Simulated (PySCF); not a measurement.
**C$_{7}$H$_{7}$O (SMILES C#C/C(=C\[C]=C)OC) (doublet): density, localisation and related maps**

| atom | x (Å) | y (Å) | z (Å) |
| --- | --- | --- | --- |
| C | -0.0984 | 2.1801 | 0.5036 |
| C | -0.2141 | 1.0122 | 0.2074 |
| C | -0.3724 | -0.3230 | -0.1340 |
| C | 0.7139 | -1.2264 | -0.1677 |
| C | 1.9731 | -0.9167 | 0.1056 |
| C | 3.2041 | -0.6315 | 0.3646 |
| O | -1.5978 | -0.8450 | -0.4583 |
| C | -2.6852 | 0.0405 | -0.4336 |
| H | 0.0313 | 3.1869 | 0.7651 |
| H | 0.4669 | -2.2448 | -0.4417 |
| H | 3.6165 | -0.7051 | 1.3617 |
| H | 3.8936 | -0.3024 | -0.4010 |
| H | -3.5594 | -0.5439 | -0.7160 |
| H | -2.8310 | 0.4643 | 0.5660 |
| H | -2.5456 | 0.8627 | -1.1438 |

Geometry: GFN2-xTB.

All numbers below come from UKS B3LYP, pcH-1 on C H O, non-relativistic, mean-field spin-orbit, GIAO (PySCF 2.14.0, density-fitted response routines).

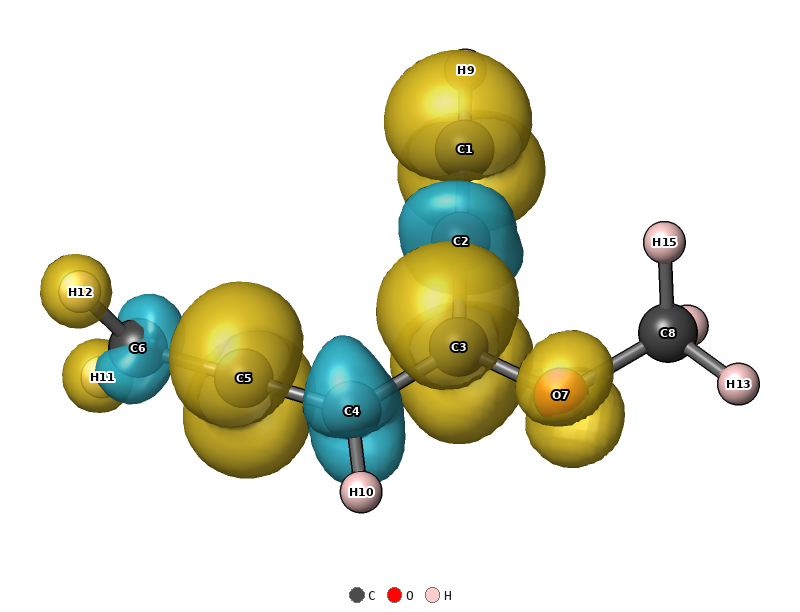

Figure 1. Isosurfaces of the spin density at +0.02 (yellow) and −0.02 e/Å³ (cyan), seen at a tilt.

Q: Which atoms carry the spin?

A: The unpaired spin (1 electron) lies mostly on C3 (about 0.3), C5 (about 0.3), C1 (about 0.2) and O7 (about 0.1), in electrons by Hirshfeld's partition.

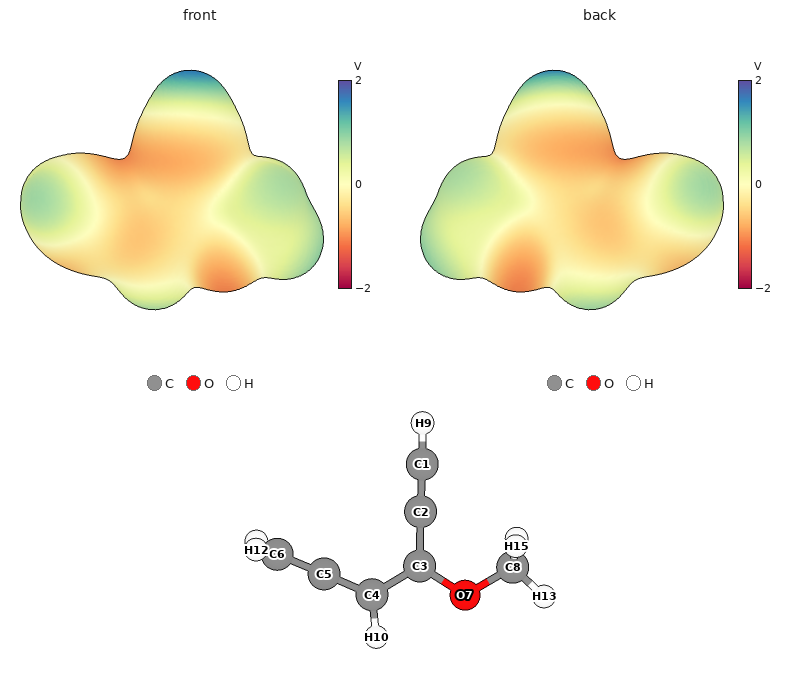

Figure 2. The electrostatic potential painted on the density surface at 0.002 e/bohr³, seen from the front and from behind; the colour scale runs from red (negative) to blue (positive). The bare structure is drawn below in the same view.

Q: Describe the electrostatic potential map.

A: The most negative region (about −1.0 V) lies over O7, the most positive (about +1.6 V) over H9. O7 is a likely acceptor of a hydrogen bond.

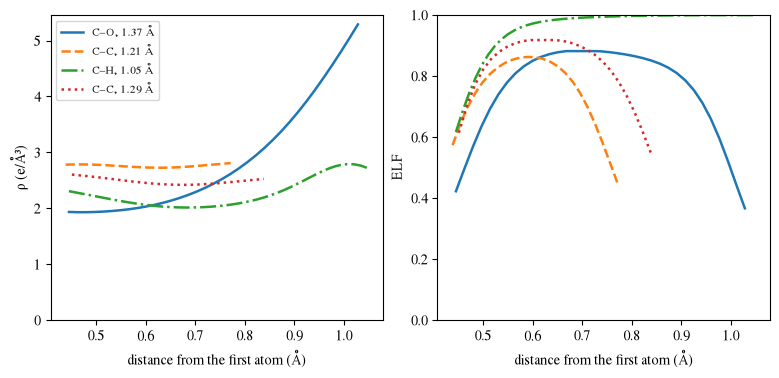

Figure 3. Electron density and ELF along straight lines between neighbouring atoms. The curves leave out the atomic cores.

Q: What can be read from the curves?

A: C–O (1.37 Å): ρ is about 2.2 e/Å³ halfway, with its minimum of 1.9 e/Å³ about 0.5 Å from C; the ELF peaks at about 0.90 between the atoms, as expected for a shared but strongly polarised pair.
C–C (1.21 Å): ρ at the midpoint is about 2.7 e/Å³; the ELF peaks at about 0.85 between the atoms (a multiple bond).
C–H (1.05 Å): the density is about 2.2 e/Å³ at the midpoint; the ELF climbs to about 1 towards the hydrogen, as it does in any bond to H; an ordinary covalent bond to hydrogen.
C–C (1.29 Å): ρ at the midpoint is about 2.4 e/Å³; the ELF peaks at about 0.90 between the atoms (a short, multiple covalent bond).

Timing: the PySCF run behind this (15 atoms in its input) took 99 s of wall time on one thread of AMD EPYC, with a peak memory of 0.97 GiB. The host was shared with other jobs.
